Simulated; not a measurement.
**VRu: a trial structure relaxed**

Aim: relax VRu from this start, nickel arsenide type (P6_3/mmc, No. 194), and see where it ends.

Method: DFT PBE, scalar-relativistic, plane waves, PAW.

### 1 The system as given

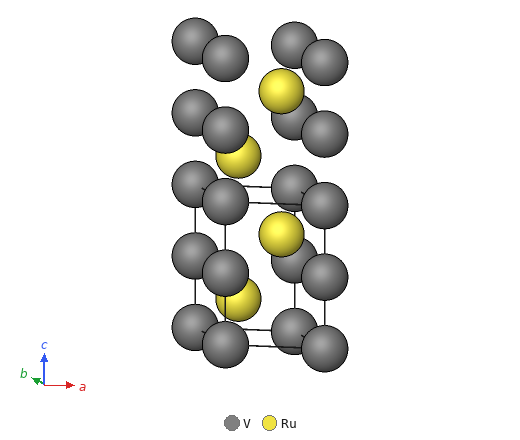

Start, viewed slightly off an axis; vanadium grey, ruthenium yellow. 1×1×2 cells are drawn. Atoms on the faces are drawn again on the opposite ones.

Coordinates:

```
CELL_PARAMETERS angstrom
3.47630 0.00000 0.00000
-1.73815 3.01057 0.00000
0.00000 0.00000 4.96615
ATOMIC_POSITIONS crystal
V 0.00000 0.00000 0.00000
V 0.00000 0.00000 0.50000
Ru 0.33333 0.66667 0.25000
Ru 0.66667 0.33333 0.75000
```

### 2 Probe: one point at the start

File input.yaml:

```yaml
crystal:
  lattice:
    - [3.4763035763, 0.0, 0.0]
    - [-1.7381517882, 3.0105672084, 0.0]
    - [0.0, 0.0, 4.9661483827]
  atoms:
    - { symbol: V, position: [0.0, 0.0, 0.0], spin: 2.0 }
    - { symbol: V, position: [0.0, 0.0, 0.5], spin: 2.0 }
    - { symbol: Ru, position: [0.3333333333, 0.6666666667, 0.25] }
    - { symbol: Ru, position: [0.6666666667, 0.3333333333, 0.75] }
basis:
  ecutwfc: 420
kpoints:
  mp_grid: { grid: [6, 6, 4] }
hamiltonian:
  xc: pbe
scf:
  occupations: { method: gaussian, width: 0.1 }
  lower_state_search: "off"
output:
  forces: true
  stress: true
  eigenvalues: true
  populations: true
magnetization:
  spin_polarized: true
```

Launch:

```console
> dft run input.yaml --threads 1 --pin off --max-ram 2560MiB --backend cpu --events-out ev --progress --plain --runs-dir out
```

The log of the run (excerpt; [...] marks lines left out):

```text
[...]
SCF converged after 18 iterations
Magnetization: 0.0000 μB (29.0000 up, 29.0000 down)
Absolute magnetization: 0.0000 μB (∫|ρ↑−ρ↓|, with the PAW one-centre terms)
Spin contamination: 0.0000 ħ² per cell (⟨S²⟩ above its minimum at these occupations)
Per-site moments (μB) at R_I (Å): [(6.179996370553099e-7, 0.9735037764254656), (6.179996369864324e-7, 0.9735037764254656), (-4.290353596707864e-7, 0.9735037764254656), (-4.290353596328626e-7, 0.9735037764254658)]
Free energy (F): -17579.260697 eV
[...]
E sigma→0 (E₀):  -17579.250269 eV
Entropy (-TS):   -0.020855 eV (-5.214 meV/atom)
Fermi energy:    21.317135 eV
[...]
--- Forces (eV/Å), atoms counted from 1 ---
  atom   1  V      0.00000000     0.00000000     0.00000000
  atom   2  V      0.00000000     0.00000000    -0.00000000
  atom   3  Ru     0.00000000     0.00000000    -0.00000000
  atom   4  Ru    -0.00000000    -0.00000000     0.00000000
[...]
--- Stress (GPa, compression-positive) ---
       44.691111      -0.000000       0.000000
       -0.000000      44.691111       0.000000
        0.000000       0.000000      47.781908
  P = ⅓ Tr σ = 45.7214 GPa (457.214 kbar)
--- Band table (eV; the first three rows and the last of 42) ---
[...]
--- Löwdin populations: 4 sites ---
  site symbol       q [e]    m [muB]
     0      V     12.6753     0.0000
     1      V     12.6753     0.0000
     2     Ru     16.1896    -0.0000
     3     Ru     16.1896    -0.0000
  spilling = 0.004661 (of n_electrons = 58.000000)
```

Wall time 12 s (1 thread of Arm Neoverse V1, shared host); peak memory 0.36 GiB.

By site:

| atom | Löwdin electrons |
| --- | --- |
| V1 | 12.68 |
| V2 | 12.68 |
| Ru3 | 16.19 |
| Ru4 | 16.19 |

The Löwdin counts miss 0.27 of the 58 electrons, which the atomic orbitals do not span, so they are no charges.

Read-out: pressure 45.7 GPa, largest force 0.00 eV/Å, gap on this mesh none (metal). With stress or forces this large, a rough relaxation on a coarse mesh goes ahead of the careful one.

### 3 Rough relaxation on the coarse mesh

input.yaml, as its differences from that of step 2:

```diff
@@ -6,4 +6,4 @@
   atoms:
-    - { symbol: V, position: [0.0, 0.0, 0.0], spin: 2.0 }
-    - { symbol: V, position: [0.0, 0.0, 0.5], spin: 2.0 }
+    - { symbol: V, position: [0.0, 0.0, 0.0] }
+    - { symbol: V, position: [0.0, 0.0, 0.5] }
     - { symbol: Ru, position: [0.3333333333, 0.6666666667, 0.25] }
@@ -23,4 +23,6 @@
   eigenvalues: true
-  populations: true
-magnetization:
-  spin_polarized: true
+relax:
+  adjacent_minimum: "off"
+  f_tol: 0.04
+  max_steps: 70
+  cell: { stress_tol: 0.4 }
```

Launch:

```console
> dft run input.yaml --threads 1 --pin off --max-ram 2560MiB --backend cpu --events-out ev --progress --plain --runs-dir out
```

The log of the run:

```text
Warning: RAYON_NUM_THREADS=1 ignored (pool sized by the plan → 1); use --threads N
Engine: dft, aarch64-unknown-linux-gnu
Pseudopotentials: kind: paw
Pseudopotential: V, paw, valence charge 13, recommended cutoff 420 eV (normal), V.paw
Pseudopotential: Ru, paw, valence charge 16, recommended cutoff 420 eV (normal), Ru.paw
Functional definition: PBE
  parameter kappa = 0.804
  parameter beta = 0.06672455060314922
  exchange = pbe_x(kappa = kappa, mu = beta*pi^2/3)
  correlation = pbe_c(beta = beta)
Crystal: 4 atoms, lattice volume = 51.974 Å³
Basis set: ecut = 420 eV, 1031 PW (Γ), exchange–correlation on 48×48×72 points (8 copies of the dense FFT grid, shifted against one another)
Bands: 35, of which v1, the nominal top of the filled ones, is band 29 counted from 1 (28 counted from 0)
Symmetry: 24 space group operations
Space group: P63/mmc (ITA 194), of the structure as read, at distance tolerance 3.7e-5 Å
k-points: 21 of 144
Non-local potential: V, projectors of the file, l = 0: 3, l = 1: 2, l = 2: 3, l = 3: 1
Non-local potential: Ru, projectors of the file, l = 0: 3, l = 1: 2, l = 2: 2, l = 3: 1
PAW form: soft (Blöchl's): semilocal exchange-correlation on the pseudo side does not see the compensation charge
PAW one-centre angular grid: V, 590 points (default); XC on 64 Gauss nodes
PAW one-centre angular grid: Ru, 590 points (default); XC on 64 Gauss nodes
Initial density: superposition of atomic densities (neutral atoms: chi_scale 0, normalization atom), corrected by the library's trained network
Initial wavefunctions: pseudopotential atomic-orbital guess
Functional: x = pbe(κ = 0.804, μ = 0.2195149727645171), c = pbe(β = 0.06672455060314922)
SCF iter   1: F=—  HF=-17579.264477 eV  |F-HF|=—  |Δ(HF+E_count)|=         —  Δρ=7.74e-3  dr2=1.06e-2  ethr=1.77e-3  ⟨swp⟩=4.9  Hψ=2507  notcnv=0
preconditioner: auto → Kerker (q_TF=auto, 2.779 Å⁻¹)  [metal: Δε(μ)=0.044 eV  Ē_g=4.412 eV  σ=0.100 eV  W_gap=0.24  n_scr=22 (ndim 8)  ℏωp=26.3 eV  f_vac=0.000  D(μ)=4.13/eV (n_scr^D=40)]
SCF iter   2: F=—  HF=-17579.260886 eV  |F-HF|=—  |Δ(HF+E_count)|=   3.59e-3  Δρ=4.03e-3  dr2=2.86e-3  ethr=1.82e-5  ⟨swp⟩=2.0  Hψ=1061  notcnv=0
SCF iter   3: F=—  HF=-17579.260631 eV  |F-HF|=—  |Δ(HF+E_count)|=   2.55e-4  Δρ=7.62e-4  dr2=2.57e-4  ethr=4.93e-6  ⟨swp⟩=2.0  Hψ=1256  notcnv=0
SCF iter   4: F=—  HF=-17579.260687 eV  |F-HF|=—  |Δ(HF+E_count)|=   5.66e-5  Δρ=1.64e-4  dr2=1.48e-5  ethr=4.43e-7  ⟨swp⟩=2.2  Hψ=916  notcnv=0
SCF iter   5: F=—  HF=-17579.260697 eV  |F-HF|=—  |Δ(HF+E_count)|=   9.33e-6  Δρ=5.42e-5  dr2=1.65e-6  ethr=2.55e-8  ⟨swp⟩=2.6  Hψ=1142  notcnv=0
SCF iter   6: F=-17579.260697 eV  HF=-17579.260697 eV  |F-HF|=2.58e-8  |Δ(HF+E_count)|=   1.48e-7  Δρ=1.42e-5  dr2=8.76e-8  ethr=1.72e-10  ⟨swp⟩=5.8  Hψ=3238  notcnv=0
SCF 1 converged in 6 iterations: F = -17579.260697 eV  dr2 = 8.76e-8
relax step   1: F+E_penalty+E_count = -17579.26069657 eV  Δ(F+E_penalty+E_count) = +0.000e0 eV  max|allowed force component| = 4.163e-17 eV/Å  Δτ_max = 0.0000 Å  P = +45.722 GPa  Ω = 51.974 Å³  (6 SCF iters, dr2 threshold 1.00e-7 eV, accepted)
[... from here on, the SCF cycles and remarks between the steps are left out ...]
relax step   2: F+E_penalty+E_count = -17580.42522846 eV  Δ(F+E_penalty+E_count) = -1.165e0 eV  max|allowed force component| = 1.191e-16 eV/Å  Δτ_max = 0.0000 Å  P = +5.674 GPa  Ω = 59.957 Å³  energy of the carried Pulay correction = -5.368e-3 eV  (8 SCF iters, dr2 threshold 4.00e-7 eV, accepted)
relax step   3: F+E_penalty+E_count = -17580.45496929 eV  Δ(F+E_penalty+E_count) = -2.974e-2 eV  max|allowed force component| = 2.313e-17 eV/Å  Δτ_max = 0.0000 Å  P = +1.199 GPa  Ω = 61.279 Å³  energy of the carried Pulay correction = -6.187e-3 eV  (6 SCF iters, dr2 threshold 4.00e-7 eV, accepted)
relax step   4: F+E_penalty+E_count = -17580.46099488 eV  Δ(F+E_penalty+E_count) = -6.026e-3 eV  max|allowed force component| = 1.330e-16 eV/Å  Δτ_max = 0.0000 Å  P = -0.224 GPa  Ω = 61.716 Å³  energy of the carried Pulay correction = -6.457e-3 eV  (6 SCF iters, dr2 threshold 4.00e-7 eV, accepted)
relax step   5: F+E_penalty+E_count = -17580.50680607 eV  Δ(F+E_penalty+E_count) = -4.581e-2 eV  max|allowed force component| = 3.932e-17 eV/Å  Δτ_max = 0.0000 Å  P = -3.101 GPa  Ω = 62.386 Å³  energy of the carried Pulay correction = -6.887e-3 eV  (6 SCF iters, dr2 threshold 4.00e-7 eV, accepted)
relax step   6: F+E_penalty+E_count = -17580.60489214 eV  Δ(F+E_penalty+E_count) = -9.809e-2 eV  max|allowed force component| = 1.330e-16 eV/Å  Δτ_max = 0.0000 Å  P = -3.899 GPa  Ω = 61.909 Å³  energy of the carried Pulay correction = -6.631e-3 eV  (6 SCF iters, dr2 threshold 4.00e-7 eV, accepted)
relax step   7: F+E_penalty+E_count = -17580.70740149 eV  Δ(F+E_penalty+E_count) = -1.025e-1 eV  max|allowed force component| = 1.110e-16 eV/Å  Δτ_max = 0.0000 Å  P = -1.430 GPa  Ω = 59.855 Å³  energy of the carried Pulay correction = -5.403e-3 eV  (6 SCF iters, dr2 threshold 4.00e-7 eV, accepted)
relax step   8: F+E_penalty+E_count = -17580.76040431 eV  Δ(F+E_penalty+E_count) = -5.300e-2 eV  max|allowed force component| = 9.252e-17 eV/Å  Δτ_max = 0.0000 Å  P = -0.710 GPa  Ω = 58.030 Å³  energy of the carried Pulay correction = -4.276e-3 eV  (6 SCF iters, dr2 threshold 4.00e-7 eV, accepted)
relax step   9: F+E_penalty+E_count = -17580.76077978 eV  Δ(F+E_penalty+E_count) = -3.755e-4 eV  max|allowed force component| = 1.203e-16 eV/Å  Δτ_max = 0.0000 Å  P = +0.461 GPa  Ω = 57.766 Å³  energy of the carried Pulay correction = -4.105e-3 eV  (6 SCF iters, dr2 threshold 4.00e-7 eV, accepted)
relax step  10: F+E_penalty+E_count = -17580.76085982 eV  Δ(F+E_penalty+E_count) = -8.004e-5 eV  max|allowed force component| = 1.318e-16 eV/Å  Δτ_max = 0.0000 Å  P = +0.003 GPa  Ω = 57.865 Å³  energy of the carried Pulay correction = -4.169e-3 eV  (6 SCF iters, dr2 threshold 4.00e-7 eV, accepted)
relax step  11: F+E_penalty+E_count = -17581.06003129 eV  Δ(F+E_penalty+E_count) = -2.992e-1 eV  max|allowed force component| = 1.920e-16 eV/Å  Δτ_max = 0.0000 Å  P = +6.554 GPa  Ω = 57.865 Å³  stress off target by 1.74e1 GPa  SCF on the basis re-selected at this cell (its energy is not comparable with the rows above)  (8 SCF iters)
relax step  12: F+E_penalty+E_count = -17581.27954397 eV  Δ(F+E_penalty+E_count) = -2.195e-1 eV  max|allowed force component| = 2.729e-16 eV/Å  Δτ_max = 0.0000 Å  P = +5.864 GPa  Ω = 57.389 Å³  energy of the carried Pulay correction = +5.449e-5 eV  (6 SCF iters, dr2 threshold 4.00e-7 eV, accepted)
relax step  13: F+E_penalty+E_count = -17581.47201943 eV  Δ(F+E_penalty+E_count) = -1.925e-1 eV  max|allowed force component| = 1.827e-16 eV/Å  Δτ_max = 0.0000 Å  P = +2.687 GPa  Ω = 57.622 Å³  energy of the carried Pulay correction = -2.172e-4 eV  (6 SCF iters, dr2 threshold 4.00e-7 eV, accepted)
relax step  14: F+E_penalty+E_count = -17581.69910219 eV  Δ(F+E_penalty+E_count) = -2.271e-1 eV  max|allowed force component| = 2.082e-16 eV/Å  Δτ_max = 0.0000 Å  P = +2.059 GPa  Ω = 57.050 Å³  energy of the carried Pulay correction = -1.283e-4 eV  (6 SCF iters, dr2 threshold 4.00e-7 eV, accepted)
relax step  15: F+E_penalty+E_count = -17581.94692511 eV  Δ(F+E_penalty+E_count) = -2.478e-1 eV  max|allowed force component| = 1.110e-16 eV/Å  Δτ_max = 0.0000 Å  P = +2.762 GPa  Ω = 56.063 Å³  energy of the carried Pulay correction = +8.119e-5 eV  (6 SCF iters, dr2 threshold 4.00e-7 eV, accepted)
relax step  16: F+E_penalty+E_count = -17582.10040870 eV  Δ(F+E_penalty+E_count) = -1.535e-1 eV  max|allowed force component| = 2.012e-16 eV/Å  Δτ_max = 0.0000 Å  P = +2.630 GPa  Ω = 55.277 Å³  energy of the carried Pulay correction = +1.601e-4 eV  (6 SCF iters, dr2 threshold 4.00e-7 eV, accepted)
relax step  17: F+E_penalty+E_count = -17582.11943877 eV  Δ(F+E_penalty+E_count) = -1.903e-2 eV  max|allowed force component| = 9.252e-17 eV/Å  Δτ_max = 0.0000 Å  P = -1.118 GPa  Ω = 55.839 Å³  energy of the carried Pulay correction = -9.209e-5 eV  (6 SCF iters, dr2 threshold 4.00e-7 eV, accepted)
relax step  18: F+E_penalty+E_count = -17582.12794893 eV  Δ(F+E_penalty+E_count) = -8.510e-3 eV  max|allowed force component| = 1.064e-16 eV/Å  Δτ_max = 0.0000 Å  P = -0.298 GPa  Ω = 55.378 Å³  energy of the carried Pulay correction = +5.592e-6 eV  (6 SCF iters, dr2 threshold 4.00e-7 eV, accepted)
relax step  19: F+E_penalty+E_count = -17582.12909405 eV  Δ(F+E_penalty+E_count) = -1.145e-3 eV  max|allowed force component| = 1.191e-16 eV/Å  Δτ_max = 0.0000 Å  P = +0.007 GPa  Ω = 55.149 Å³  energy of the carried Pulay correction = +4.483e-5 eV  (6 SCF iters, dr2 threshold 4.00e-7 eV, accepted)
relax step  20: F+E_penalty+E_count = -17582.25261295 eV  Δ(F+E_penalty+E_count) = -1.235e-1 eV  max|allowed force component| = 9.599e-17 eV/Å  Δτ_max = 0.0000 Å  P = +3.202 GPa  Ω = 55.149 Å³  stress off target by 8.99e0 GPa  SCF on the basis re-selected at this cell (its energy is not comparable with the rows above)  (6 SCF iters)
relax step  21: F+E_penalty+E_count = -17582.33460624 eV  Δ(F+E_penalty+E_count) = -8.199e-2 eV  max|allowed force component| = 1.399e-16 eV/Å  Δτ_max = 0.0000 Å  P = +2.228 GPa  Ω = 54.921 Å³  energy of the carried Pulay correction = +3.802e-5 eV  (7 SCF iters, dr2 threshold 4.00e-7 eV, accepted)
relax step  22: F+E_penalty+E_count = -17582.40069388 eV  Δ(F+E_penalty+E_count) = -6.609e-2 eV  max|allowed force component| = 1.318e-16 eV/Å  Δτ_max = 0.0000 Å  P = +1.770 GPa  Ω = 54.598 Å³  energy of the carried Pulay correction = +1.257e-4 eV  (6 SCF iters, dr2 threshold 4.00e-7 eV, accepted)
relax step  23: F+E_penalty+E_count = -17582.40750369 eV  Δ(F+E_penalty+E_count) = -6.810e-3 eV  max|allowed force component| = 8.789e-17 eV/Å  Δτ_max = 0.0000 Å  P = +1.219 GPa  Ω = 54.459 Å³  energy of the carried Pulay correction = +1.171e-4 eV  (6 SCF iters, dr2 threshold 4.00e-7 eV, accepted)
relax step  24: F+E_penalty+E_count = -17582.41594450 eV  Δ(F+E_penalty+E_count) = -8.441e-3 eV  max|allowed force component| = 6.765e-17 eV/Å  Δτ_max = 0.0000 Å  P = -0.646 GPa  Ω = 54.953 Å³  energy of the carried Pulay correction = -1.214e-4 eV  (6 SCF iters, dr2 threshold 4.00e-7 eV, accepted)
relax step  25: F+E_penalty+E_count = -17582.41641100 eV  Δ(F+E_penalty+E_count) = -4.665e-4 eV  max|allowed force component| = 5.782e-17 eV/Å  Δτ_max = 0.0000 Å  P = -0.009 GPa  Ω = 54.817 Å³  energy of the carried Pulay correction = -4.425e-5 eV  (6 SCF iters, dr2 threshold 4.00e-7 eV, accepted)
relax step  26: F+E_penalty+E_count = -17582.41811934 eV  Δ(F+E_penalty+E_count) = -1.708e-3 eV  max|allowed force component| = 4.626e-17 eV/Å  Δτ_max = 0.0000 Å  P = +0.100 GPa  Ω = 54.817 Å³  stress off target by 2.39e-1 GPa  SCF on the basis re-selected at this cell (its energy is not comparable with the rows above)  (6 SCF iters)
basis re-selected at this cell: Δ(F+E_penalty+E_count) = -1.708e-3 eV, ΔP = +0.109 GPa vs the last step (what re-selecting the basis moved, of the pressure what is left beyond the Pulay correction that the steps carried, after the strain that the cell walked since its last selection, with what the two solves' SCF thresholds leave and, on support functions, any second-order correction that the steps lacked; it is no measure of the basis error at this ecutwfc). The dense FFT grid was sized anew with the basis: this SCF ran on 20×20×60 points, the steps before it on 20×20×54, so part of this shift can come from that change (see relax.cell in the input reference). This SCF's stress stands 2.39e-1 GPa from its target on what of the cell is left free (relax.cell.stress_tol is 4.00e-1 GPa) and its largest allowed force component is 4.63e-17 eV/Å (relax.f_tol is 4.00e-2 eV/Å): within both
SCF converged after 6 iterations
Free energy (F): -17582.418119 eV
Harris-Foulkes:  -17582.418119 eV  (|F-HF|=2.91e-11)
Internal energy: -17582.385100 eV  (E = F + TS)
E sigma→0 (E₀):  -17582.401610 eV
Entropy (-TS):   -0.033019 eV (-8.255 meV/atom)
Fermi energy:    19.903060 eV
--- Per-component energies (eV) ---
  E_band       = -427.941798
  E_kinetic    = 1702.252625
  E_local      = -4429.800406  (includes V_loc(G=0)·N_el)
  E_nonlocal   = 594.969963
  E_hartree    = 1676.482458
  E_xc         = -642.372129
  E_vxc        = -809.679800  (∫ρ·V_xc dr)
  E_paw        = -9146.786571  (= ΣΔE_a)
  E_vpaw       = -838.649237  (= ΣTr[D̂ρ^β])
  E_aug_tail   = 0.000174  (compensation charges beyond the density's cutoff)
  E_ewald      = -7337.131214
  E_smearing   = -0.033019  (= −TS)
  E_closure    = 0.000000  (closes the sum)
  Σ components = -17582.418119   (vs F -17582.418119, Δ=0.00e0)
--- Forces (eV/Å), atoms counted from 1 ---
  atom   1  V      0.00000000    -0.00000000     0.00000000
  atom   2  V      0.00000000     0.00000000     0.00000000
  atom   3  Ru     0.00000000     0.00000000     0.00000000
  atom   4  Ru    -0.00000000    -0.00000000    -0.00000000
  max |Σ_I F_I| component: 3.70e-17 eV/Å
--- Stress (GPa, compression-positive) ---
        0.030435       0.000000      -0.000000
        0.000000       0.030435       0.000000
       -0.000000       0.000000       0.239038
  P = ⅓ Tr σ = 0.1000 GPa (1.000 kbar)
--- Band table (eV; the first three rows and the last of 21) ---
  k-point 0: bands = ["-52.7491", "-52.7483", "-44.2891", "-44.2861", "-22.7543", "-22.6995", "-22.4343", "-22.4343", "-22.4334", "-22.4334", "-18.1749", "-18.0951", "-17.8227", "-17.8227", "-17.8206", "-17.8206", "12.4848", "14.1256", "14.9009", "15.1059", "17.6105", "17.6105", "17.6335", "17.9108", "17.9108", "18.6480", "18.6480", "19.4737", "19.5490", "19.9388", "19.9388", "20.1055", "20.1055", "20.7794", "20.7794"]
[... 3 lines left out ...]
--- Relaxed structure (23 steps of the walk, 23 accepted, 3 SCFs on fresh bases) ---
  F+E_penalty+E_count = -17582.41811934 eV   max|allowed force component| = 4.626e-17 eV/Å   (the final SCF, on the basis selected at the relaxed cell)
  cell:  # Å, volume = 54.8171 Å³
    - [2.748136970232851, 2.282073215420526e-11, 3.076062492614237e-17]
    - [-1.3740684851361888, 2.3799564292894386, -1.5380312463292403e-17]
    - [4.394375358004154e-17, -4.7200069014453426e-33, 8.381247345639347]
  atoms:
    - { symbol: V, position: [4.659528418944994e-34, 8.200202968253717e-34, -1.3602046830762906e-35] }
    - { symbol: V, position: [1.5407439555097887e-33, 7.3305791277222155e-34, 0.49999999999999994] }
    - { symbol: Ru, position: [0.3333333333333333, 0.6666666666666667, 0.24999999999999997] }
    - { symbol: Ru, position: [0.6666666666666667, 0.3333333333333333, 0.7499999999999999] }
```

It took 73 s on 1 thread of Arm Neoverse V1, shared host; peak memory 0.35 GiB.

The steps of the relaxation:

```
step  energy from step 1 (eV/cell)  largest force component (eV/Å)  pressure (GPa)  volume (Å³)
   1                        0.0000                          0.0000           45.72        51.97
   2                       -1.1645                          0.0000            5.67        59.96
   3                       -1.1943                          0.0000            1.20        61.28
   4                       -1.2003                          0.0000           -0.22        61.72
   5                       -1.2461                          0.0000           -3.10        62.39
   6                       -1.3442                          0.0000           -3.90        61.91
   7                       -1.4467                          0.0000           -1.43        59.86
   8                       -1.4997                          0.0000           -0.71        58.03
   9                       -1.5001                          0.0000            0.46        57.77
  10                       -1.5002                          0.0000            0.00        57.86
  11                       -1.7993                          0.0000            6.55        57.86
  12                       -2.0188                          0.0000            5.86        57.39
  13                       -2.2113                          0.0000            2.69        57.62
  14                       -2.4384                          0.0000            2.06        57.05
  15                       -2.6862                          0.0000            2.76        56.06
  16                       -2.8397                          0.0000            2.63        55.28
  17                       -2.8587                          0.0000           -1.12        55.84
  18                       -2.8673                          0.0000           -0.30        55.38
  19                       -2.8684                          0.0000            0.01        55.15
  20                       -2.9919                          0.0000            3.20        55.15
  21                       -3.0739                          0.0000            2.23        54.92
  22                       -3.1400                          0.0000            1.77        54.60
  23                       -3.1468                          0.0000            1.22        54.46
  24                       -3.1552                          0.0000           -0.65        54.95
  25                       -3.1557                          0.0000           -0.01        54.82
  26                       -3.1574                          0.0000            0.10        54.82
```

Step 1 is the start. Steps 11, 20, 26 each repeat the geometry before them on a plane-wave basis chosen anew, so the energy can jump there without any move.

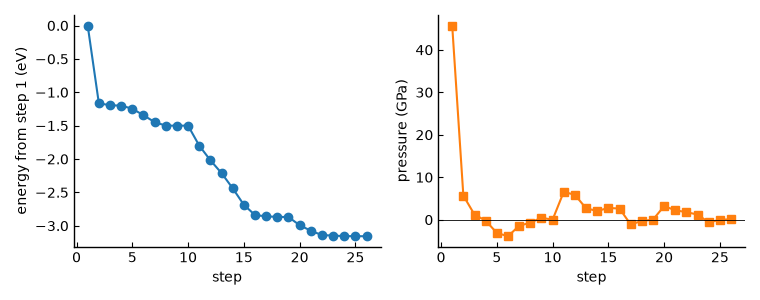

Energy and pressure along the relaxation.

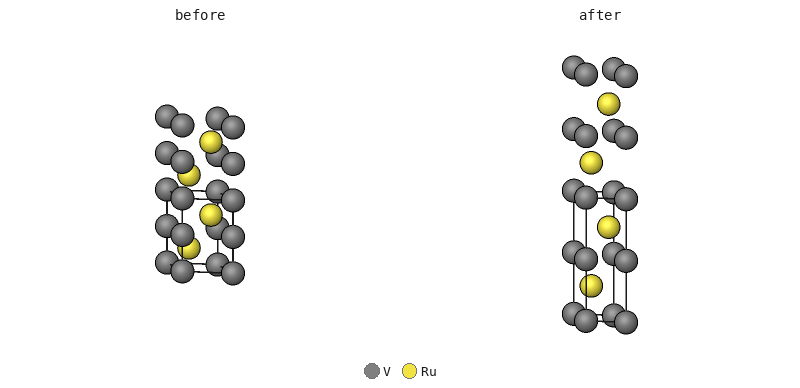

The structure before (left) and after (right) the relaxation, drawn at the same scale.

|  | before | after | change |
| --- | --- | --- | --- |
| a (Å) | 3.476 | 2.748 | -20.9 % |
| b (Å) | 3.476 | 2.748 | -20.9 % |
| c (Å) | 4.966 | 8.381 | +68.8 % |
| volume (Å³/atom) | 12.99 | 13.70 | +5.5 % |
| shortest distance (Å) | 2.360 | 2.628 | +11.4 % |
| space group (0.01 Å) | P6_3/mmc | P6_3/mmc | same |

The run keeps the 24 symmetry operations of the start, so it could not have lowered the symmetry.

(Continued in part 2 of 2.)
